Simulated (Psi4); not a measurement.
# UPBE/def2-SVPD run of AlNH3O (SMILES [NH2][Al][OH])

What is the energy change on altering one bond length of AlNH3O at UPBE/def2-SVPD? Input form: a Python script.

The calculation is run with Psi4 1.11.

## (1) Starting point

The species is AlNH3O (6 atoms), meant as a doublet with charge 0. As SMILES, `[NH2][Al][OH]`. The coordinates come from a PBE0-D4/def2-TZVP relaxation. This is one conformer, not always the lowest.

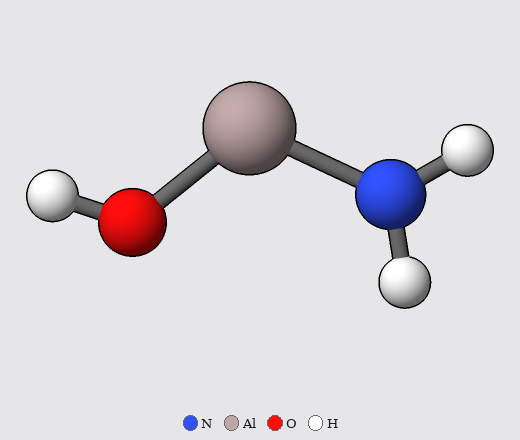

Viewed from a chosen angle; nitrogen blue, aluminium light grey, oxygen red, hydrogen white.

## (2) Energy and gradient at UPBE/def2-SVPD

Contents of alh3no.py:

```python
import psi4

psi4.set_memory(2200000000)
psi4.set_num_threads(1)
psi4.set_output_file('psi4.out', False)

mol = psi4.geometry("""
0 2
N     -0.923900     0.240200    -0.760800
Al     0.595200     0.601300     0.070700
O      1.194100    -0.618500     1.101200
H     -1.434300    -0.623600    -0.657200
H     -1.394700     0.861600    -1.396800
H      2.005700    -0.525100     1.596800
symmetry c1
no_reorient
no_com
""")

options = {'basis': 'def2-SVPD', 'reference': 'uks', 'puream': True, 'e_convergence': 1e-09, 'd_convergence': 1e-08, 'scf_type': 'pk', 'dft_radial_points': 99, 'dft_spherical_points': 590, 'maxiter': 100}
psi4.set_options(options)

energy_value, wavefunction = psi4.gradient('PBE', molecule=mol, return_wfn=True)
psi4.oeprop(wavefunction, 'LOWDIN_CHARGES', 'DIPOLE', 'WIBERG_LOWDIN_INDICES', title='PBE')
print('gradient / Eh bohr^-1')
print(energy_value.np.round(6))
print(f'energy = {wavefunction.energy():.10f} Eh')
```

Run with:

```
$ python alh3no.py
```

psi4.out:

```text
Psi4 1.11 release

gradient() will perform analytic gradient computation.

   => Loading Basis Set <=

    Name: DEF2-SVPD
    Role: ORBITAL
    Keyword: BASIS

         ---------------------------------------------------------
                                   SCF
                              UKS Reference
                        1 Threads,   2098 MiB Core
         ---------------------------------------------------------

  ==> Geometry <==

    Molecular point group: c1
    Full point group: C1

    Geometry (in Angstrom), charge = 0, multiplicity = 2:

       Center              X                  Y                   Z               Mass
    ------------   -----------------  -----------------  -----------------  -----------------
         N           -0.923900000000     0.240200000000    -0.760800000000    14.003074004430
         AL           0.595200000000     0.601300000000     0.070700000000    26.981538530000
         O            1.194100000000    -0.618500000000     1.101200000000    15.994914619570
         H           -1.434300000000    -0.623600000000    -0.657200000000     1.007825032230
         H           -1.394700000000     0.861600000000    -1.396800000000     1.007825032230
         H            2.005700000000    -0.525100000000     1.596800000000     1.007825032230

  Running in c1 symmetry.

  Rotational constants: A =      0.92031  B =      0.19878  C =      0.16350 [cm^-1]
  Rotational constants: A =  27590.28124  B =   5959.33785  C =   4901.55336 [MHz]
  Nuclear repulsion =   93.731213434316217

  Charge       = 0
  Multiplicity = 2
  Electrons    = 31
  Nalpha       = 16
  Nbeta        = 15

  ==> Algorithm <==

  SCF Algorithm Type is PK.
  DIIS enabled.
  MOM disabled.
  Fractional occupation disabled.
  Guess Type is SAD.
  Energy threshold   = 1.00e-09
  Density threshold  = 1.00e-08
  Integral threshold = 1.00e-12

  ==> Primary Basis <==

  Basis Set: DEF2-SVPD
    Blend: DEF2-SVPD
    Number of shells: 39
    Number of basis functions: 91
    Number of Cartesian functions: 97
    Spherical Harmonics?: true
    Max angular momentum: 2

  ==> DFT Potential <==

   => LibXC <=

    Version 7.1.2

   => Composite Functional: PBE <=

    PBE GGA Exchange-Correlation Functional

    Deriv               =              1
    GGA                 =           TRUE
    Meta                =          FALSE

    Exchange Hybrid     =          FALSE
    MP2 Hybrid          =          FALSE

   => Exchange Functionals <=

    1.0000     XC_GGA_X_PBE

   => Correlation Functionals <=

    1.0000     XC_GGA_C_PBE

   => LibXC Density Thresholds  <==

    XC_GGA_C_PBE:  1.00E-12
    XC_GGA_X_PBE:  1.00E-15

   => Molecular Quadrature <=

    Radial Scheme          =       TREUTLER
    Pruning Scheme         =           NONE
    Nuclear Scheme         =       TREUTLER

    Blocking Scheme        =         OCTREE
    BS radius alpha        =              1
    Pruning alpha          =              1
    Radial Points          =             99
    Spherical Points       =            590
    Total Points           =         337666
    Total Blocks           =           2503
    Max Points             =            256
    Max Functions          =             90
    Weights Tolerance      =       1.00E-15

  ==> Integral Setup <==

  Using in-core PK algorithm.
   Calculation information:
      Number of atoms:                   6
      Number of AO shells:              39
      Number of primitives:             67
      Number of atomic orbitals:        97
      Number of basis functions:        91

      Integral cutoff                 1.00e-12
      Number of threads:                 1

  Performing in-core PK
  Using 17526782 doubles for integral storage.
  We computed 295684 shell quartets total.
  Whereas there are 304590 unique shell quartets.

  ==> DiskJK: Disk-Based J/K Matrices <==

    J tasked:                  Yes
    K tasked:                   No
    wK tasked:                  No
    Memory [MiB]:              796
    Schwarz Cutoff:          1E-12

  Cached 100.0% of DFT collocation blocks in 0.759 [GiB].

  Minimum eigenvalue in the overlap matrix is 1.5983218595E-04.
  Reciprocal condition number of the overlap matrix is 2.2489862530E-05.
    Using symmetric orthogonalization.

  ==> Pre-Iterations <==

  SCF Guess: Superposition of Atomic Densities via on-the-fly atomic UHF (no occupation information).

   -------------------------
    Irrep   Nso     Nmo
   -------------------------
     A         91      91
   -------------------------
    Total      91      91
   -------------------------

  ==> Iterations <==

                        Total Energy        Delta E     RMS |[F,P]|

   @UKS iter SAD:  -373.22925012932637   -3.73229e+02   0.00000e+00
   @UKS iter   1:  -373.15858660149962    7.06635e-02   1.36232e-02 ADIIS/DIIS
   @UKS iter   2:  -368.08795166289281    5.07063e+00   3.12877e-02 ADIIS/DIIS
   @UKS iter   3:  -373.74383128463478   -5.65588e+00   4.15004e-03 ADIIS/DIIS
   @UKS iter   4:  -373.71312962629469    3.07017e-02   5.30435e-03 ADIIS/DIIS
   @UKS iter   5:  -373.81293987380388   -9.98102e-02   5.89164e-04 ADIIS/DIIS
   @UKS iter   6:  -373.81481019631667   -1.87032e-03   1.84813e-04 ADIIS/DIIS
   @UKS iter   7:  -373.81494196124879   -1.31765e-04   2.95296e-05 DIIS
   @UKS iter   8:  -373.81494535415999   -3.39291e-06   7.68436e-06 DIIS
   @UKS iter   9:  -373.81494561743148   -2.63271e-07   1.34875e-06 DIIS
   @UKS iter  10:  -373.81494563156969   -1.41382e-08   4.96914e-07 DIIS
   @UKS iter  11:  -373.81494563338634   -1.81666e-09   1.14142e-07 DIIS
   @UKS iter  12:  -373.81494563348224   -9.58948e-11   2.42412e-08 DIIS
   @UKS iter  13:  -373.81494563348571   -3.46745e-12   4.82559e-09 DIIS
  Energy and wave function converged.

  ==> Post-Iterations <==

   Electrons on quadrature grid:
      Nalpha   =   15.9999994702 ; deviation = -5.298e-07
      Nbeta    =   14.9999994788 ; deviation = -5.212e-07
      Ntotal   =   30.9999989490 ; deviation = -1.051e-06

   @Spin Contamination Metric:   1.907590319E-03
   @S^2 Expected:                7.500000000E-01
   @S^2 Observed:                7.519075903E-01
   @S   Expected:                5.000000000E-01
   @S   Observed:                5.000000000E-01

    Orbital Energies [Eh]
    ---------------------

    Alpha Occupied:

       1A    -55.384570     2A    -18.752945     3A    -13.972106
       4A     -3.936160     5A     -2.544428     6A     -2.542830
       7A     -2.538692     8A     -0.878249     9A     -0.743970
      10A     -0.455082    11A     -0.430147    12A     -0.369568
      13A     -0.307603    14A     -0.280804    15A     -0.224231
      16A     -0.173559

    Alpha Virtual:

      17A     -0.042419    18A     -0.013837    19A     -0.004577
      20A      0.034870    21A      0.053418    22A      0.059635
      23A      0.071418    24A      0.088618    25A      0.096056
      26A      0.096756    27A      0.130113    28A      0.134930
      29A      0.150186    30A      0.170433    31A      0.202314
      32A      0.212261    33A      0.215674    34A      0.238421
      35A      0.242658    36A      0.259974    37A      0.285813
      38A      0.324071    39A      0.328451    40A      0.335420
      41A      0.339298    42A      0.347962    43A      0.361988
      44A      0.396495    45A      0.400237    46A      0.407074
      47A      0.416078    48A      0.444711    49A      0.483475
      50A      0.518887    51A      0.543700    52A      0.551418
      53A      0.605470    54A      0.617604    55A      0.633746
      56A      0.664697    57A      0.723577    58A      0.788851
      59A      0.801011    60A      0.857483    61A      0.879745
      62A      0.983234    63A      0.993592    64A      1.038942
      65A      1.087172    66A      1.143896    67A      1.234232
      68A      1.308894    69A      1.476899    70A      1.513312
      71A      1.586141    72A      1.627735    73A      1.681547
      74A      1.726302    75A      1.768498    76A      1.834767
      77A      1.946806    78A      1.962803    79A      2.138228
      80A      2.248277    81A      2.310703    82A      2.450396
      83A      2.572901    84A      2.738794    85A      2.783557
      86A      2.835907    87A      2.933923    88A      3.067112
      89A      3.161865    90A      3.400119    91A      3.774241

    Beta Occupied:

       1A    -55.382480     2A    -18.750798     3A    -13.970611
       4A     -3.932757     5A     -2.541232     6A     -2.537662
       7A     -2.535811     8A     -0.874120     9A     -0.742117
      10A     -0.452634    11A     -0.427772    12A     -0.362736
      13A     -0.298209    14A     -0.278442    15A     -0.222670

    Beta Virtual:

      16A     -0.114328    17A     -0.007020    18A     -0.000880
      19A      0.007502    20A      0.058379    21A      0.068076
      22A      0.073205    23A      0.080597    24A      0.102507
      25A      0.106433    26A      0.109740    27A      0.137977
      28A      0.141806    29A      0.163648    30A      0.186092
      31A      0.215062    32A      0.220338    33A      0.226652
      34A      0.247305    35A      0.259635    36A      0.270476
      37A      0.290800    38A      0.331050    39A      0.341758
      40A      0.343863    41A      0.346856    42A      0.355358
      43A      0.368366    44A      0.406942    45A      0.412806
      46A      0.425129    47A      0.428423    48A      0.459622
      49A      0.500189    50A      0.532877    51A      0.549921
      52A      0.565221    53A      0.607384    54A      0.625487
      55A      0.648477    56A      0.673541    57A      0.736534
      58A      0.802901    59A      0.812054    60A      0.877300
      61A      0.892420    62A      0.985248    63A      1.000253
      64A      1.043987    65A      1.090428    66A      1.147349
      67A      1.237410    68A      1.314649    69A      1.480435
      70A      1.518099    71A      1.587468    72A      1.631288
      73A      1.683074    74A      1.731263    75A      1.768585
      76A      1.837204    77A      1.948835    78A      1.966145
      79A      2.141701    80A      2.250246    81A      2.312889
      82A      2.453648    83A      2.574539    84A      2.744605
      85A      2.788882    86A      2.841461    87A      2.934843
      88A      3.072758    89A      3.165676    90A      3.403826
      91A      3.776330

    Final Occupation by Irrep:
              A
    DOCC [    15 ]
    SOCC [     1 ]
    NA   [    16 ]
    NB   [    15 ]

  @UKS Final Energy:  -373.81494563348571

   => Energetics <=

    Nuclear Repulsion Energy =             93.7312134343162171
    One-Electron Energy =                -703.3447995126682599
    Two-Electron Energy =                 270.7961559490823902
    DFT Exchange-Correlation Energy =     -34.9975155042161035
    Empirical Dispersion Energy =           0.0000000000000000
    VV10 Nonlocal Energy =                  0.0000000000000000
    Total Energy =                       -373.8149456334857064

  UHF NO Occupations:
  HONO-2 :   14  A 1.9997827
  HONO-1 :   15  A 1.9993406
  HONO-0 :   16  A 1.0000000
  LUNO+0 :   17  A 0.0006594
  LUNO+1 :   18  A 0.0002173
  LUNO+2 :   19  A 0.0000528
  LUNO+3 :   20  A 0.0000103

Computation Completed

Properties will be evaluated at   0.000000,   0.000000,   0.000000 [a0]

Properties computed using the SCF density matrix

 Multipole Moments:

 ------------------------------------------------------------------------------------
     Multipole            Electronic (a.u.)      Nuclear  (a.u.)        Total (a.u.)
 ------------------------------------------------------------------------------------

 L = 1.  Multiply by 2.5417464519 to convert [e a0] to [Debye]
 Dipole X            :        -18.8768890           18.8968833            0.0199944
 Dipole Y            :         -7.8045732            8.0562804            0.2517072
 Dipole Z            :         -7.5731352            7.4566703           -0.1164649
 Magnitude           :                                                    0.2780654

 ------------------------------------------------------------------------------------

	total time  =         14 seconds =       0.23 minutes

         ------------------------------------------------------------
                                   SCF GRAD
         ------------------------------------------------------------

  ==> Geometry <==

    Molecular point group: c1
    Full point group: C1

    Geometry (in Angstrom), charge = 0, multiplicity = 2:

       Center              X                  Y                   Z               Mass
    ------------   -----------------  -----------------  -----------------  -----------------
         N           -0.923900000000     0.240200000000    -0.760800000000    14.003074004430
         AL           0.595200000000     0.601300000000     0.070700000000    26.981538530000
         O            1.194100000000    -0.618500000000     1.101200000000    15.994914619570
         H           -1.434300000000    -0.623600000000    -0.657200000000     1.007825032230
         H           -1.394700000000     0.861600000000    -1.396800000000     1.007825032230
         H            2.005700000000    -0.525100000000     1.596800000000     1.007825032230

  Nuclear repulsion =   93.731213434316217

  ==> Basis Set <==

  Basis Set: DEF2-SVPD
    Blend: DEF2-SVPD
    Number of shells: 39
    Number of basis functions: 91
    Number of Cartesian functions: 97
    Spherical Harmonics?: true
    Max angular momentum: 2

  ==> DirectJKGrad: Integral-Direct SCF Gradients <==

    Gradient:                    1
    J tasked:                  Yes
    K tasked:                   No
    wK tasked:                  No
    Integrals threads:           1
    Schwarz Cutoff:          1E-12

  ==> DFT Potential <==

   => LibXC <=

    Version 7.1.2

   => Composite Functional: PBE <=

    PBE GGA Exchange-Correlation Functional

    Deriv               =              1
    GGA                 =           TRUE
    Meta                =          FALSE

    Exchange Hybrid     =          FALSE
    MP2 Hybrid          =          FALSE

   => Exchange Functionals <=

    1.0000     XC_GGA_X_PBE

   => Correlation Functionals <=

    1.0000     XC_GGA_C_PBE

   => LibXC Density Thresholds  <==

    XC_GGA_C_PBE:  1.00E-12
    XC_GGA_X_PBE:  1.00E-15

   => Molecular Quadrature <=

    Radial Scheme          =       TREUTLER
    Pruning Scheme         =           NONE
    Nuclear Scheme         =       TREUTLER

    Blocking Scheme        =         OCTREE
    BS radius alpha        =              1
    Pruning alpha          =              1
    Radial Points          =             99
    Spherical Points       =            590
    Total Points           =         337666
    Total Blocks           =           2503
    Max Points             =            256
    Max Functions          =             90
    Weights Tolerance      =       1.00E-15

  -Total Gradient:
     Atom            X                  Y                   Z
    ------   -----------------  -----------------  -----------------
       1       -0.000532800577    -0.000276866280    -0.000213989897
       2       -0.003218396047    -0.016826206741     0.006523378046
       3        0.002887841554     0.013725659309    -0.005145541709
       4        0.006206585666     0.010277011330    -0.001143028698
       5        0.005447257163    -0.007230625300     0.007379547526
       6       -0.010749115918     0.000329151726    -0.007371680574

	total time  =          3 seconds =       0.05 minutes

Properties will be evaluated at   0.000000,   0.000000,   0.000000 [a0]

Properties computed using the PBE density matrix

 Multipole Moments:

 ------------------------------------------------------------------------------------
     Multipole            Electronic (a.u.)      Nuclear  (a.u.)        Total (a.u.)
 ------------------------------------------------------------------------------------

 L = 1.  Multiply by 2.5417464519 to convert [e a0] to [Debye]
 Dipole X            :        -18.8768890           18.8968833            0.0199944
 Dipole Y            :         -7.8045732            8.0562804            0.2517072
 Dipole Z            :         -7.5731352            7.4566703           -0.1164649
 Magnitude           :                                                    0.2780654

 ------------------------------------------------------------------------------------
  Lowdin Charges: (a.u.)
   Center  Symbol    Alpha    Beta     Spin     Total
       1     N     3.52088  3.44717  0.07372  0.03195
       2    AL     6.51780  5.75514  0.76266  0.72706
       3     O     4.24595  4.09807  0.14787 -0.34402
       4     H     0.56793  0.56210  0.00583 -0.13003
       5     H     0.57529  0.57123  0.00406 -0.14652
       6     H     0.57215  0.56629  0.00585 -0.13844

  Total alpha = 16.00000, Total beta = 15.00000, Total charge = -0.00000

  Wiberg Bond Indices using Orthogonal Lowdin Orbitals:

  Total Bond Index:
  Irrep: 1 Size: 6 x 6

                 1                   2                   3                   4                   5

    1     0.00000000000000     1.24561711926174     0.17165243750287     1.28562959427292     1.30178690231523
    2     1.24561711926174     0.00000000000000     1.47939693773817     0.16440562711748     0.17584825975348
    3     0.17165243750287     1.47939693773817     0.00000000000000     0.02112726326320     0.01897959716151
    4     1.28562959427292     0.16440562711748     0.02112726326320     0.00000000000000     0.19979202056194
    5     1.30178690231523     0.17584825975348     0.01897959716151     0.19979202056194     0.00000000000000
    6     0.01026676917395     0.16264336992554     1.54221723441513     0.00116259421995     0.00091306318576

                 6

    1     0.01026676917395
    2     0.16264336992554
    3     1.54221723441513
    4     0.00116259421995
    5     0.00091306318576
    6     0.00000000000000

  Alpha Contribution:
  Irrep: 1 Size: 6 x 6

                 1                   2                   3                   4                   5

    1     0.00000000000000     0.66334134947791     0.08713768413041     0.64633589910983     0.64807540890244
    2     0.66334134947791     0.00000000000000     0.81491269403245     0.08220961678195     0.09472881405524
    3     0.08713768413041     0.81491269403245     0.00000000000000     0.01031342751582     0.01057084824287
    4     0.64633589910983     0.08220961678195     0.01031342751582     0.00000000000000     0.09923206891293
    5     0.64807540890244     0.09472881405524     0.01057084824287     0.09923206891293     0.00000000000000
    6     0.00549889021270     0.08871186487212     0.76994701279009     0.00058754285939     0.00050591675256

                 6

    1     0.00549889021270
    2     0.08871186487212
    3     0.76994701279009
    4     0.00058754285939
    5     0.00050591675256
    6     0.00000000000000

  Beta Contribution:
  Irrep: 1 Size: 6 x 6

                 1                   2                   3                   4                   5

    1     0.00000000000000     0.58227576978383     0.08451475337246     0.63929369516308     0.65371149341279
    2     0.58227576978383     0.00000000000000     0.66448424370572     0.08219601033553     0.08111944569824
    3     0.08451475337246     0.66448424370572     0.00000000000000     0.01081383574738     0.00840874891864
    4     0.63929369516308     0.08219601033553     0.01081383574738     0.00000000000000     0.10055995164901
    5     0.65371149341279     0.08111944569824     0.00840874891864     0.10055995164901     0.00000000000000
    6     0.00476787896125     0.07393150505342     0.77227022162504     0.00057505136056     0.00040714643320

                 6

    1     0.00476787896125
    2     0.07393150505342
    3     0.77227022162504
    4     0.00057505136056
    5     0.00040714643320
    6     0.00000000000000

  Atomic Valences:

 #  #
 Irrep: 1
      1:    4.014952822526707
      2:    3.227911313796412
      3:    3.233373470080877
      4:    1.672117099435487
      5:    1.697319842977921
      6:    1.717203030920324
```

The script printed:

```text
gradient / Eh bohr^-1
[[-0.000533 -0.000277 -0.000214]
 [-0.003218 -0.016826  0.006523]
 [ 0.002888  0.013726 -0.005146]
 [ 0.006207  0.010277 -0.001143]
 [ 0.005447 -0.007231  0.00738 ]
 [-0.010749  0.000329 -0.007372]]
energy = -373.8149456335 Eh
```

It took 18 s on 1 thread of Intel Xeon 6975P-C (Granite Rapids), shared host; peak memory 1.1 GiB.

[end of part 1 of 2]
